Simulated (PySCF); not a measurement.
```xyz
13
charge 0, multiplicity 1
Si   -0.0149   -1.0035   -0.4720
N     1.6281    0.1285   -0.0833
H     2.1328    0.3101   -0.9446
C    -0.6740   -0.7353    1.3143
C    -0.8883    0.4824   -1.3241
H     1.3897    1.0213    0.3470
H     2.2516   -0.3736    0.5402
H    -0.6881    0.3144    1.6393
H    -1.7093   -1.0924    1.3523
H    -0.1224   -1.3227    2.0555
H    -0.8844    1.4096   -0.7339
H    -0.4744    0.6976   -2.3143
H    -1.9383    0.2137   -1.4848
```

Work out the structure from the coordinates.

Formula C₂H₉NSi. The point group is Cs. Coordination: 1 Si trigonal pyramidal; 1 N tetrahedral; 2 C tetrahedral.

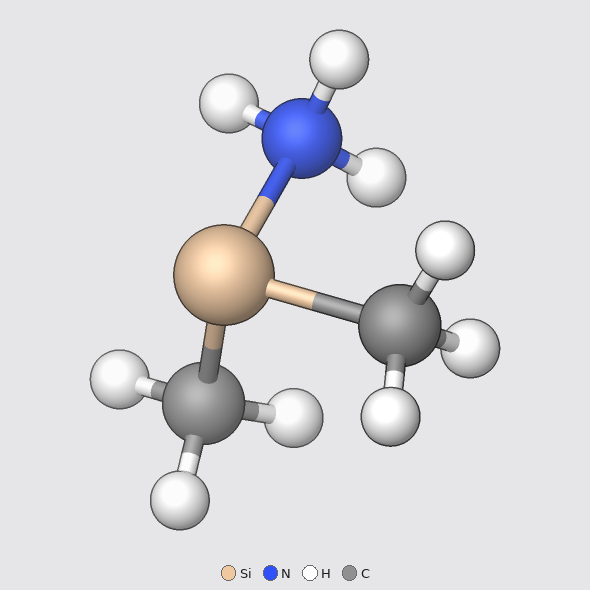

The picture comes from a calculation with PySCF.

Timing: the PBE-D4/def2-TZVPP run behind this (13 atoms in its input) took 20 s of wall time on 4 threads of Arm Neoverse V2. The host was shared with other jobs, which can slow a run.
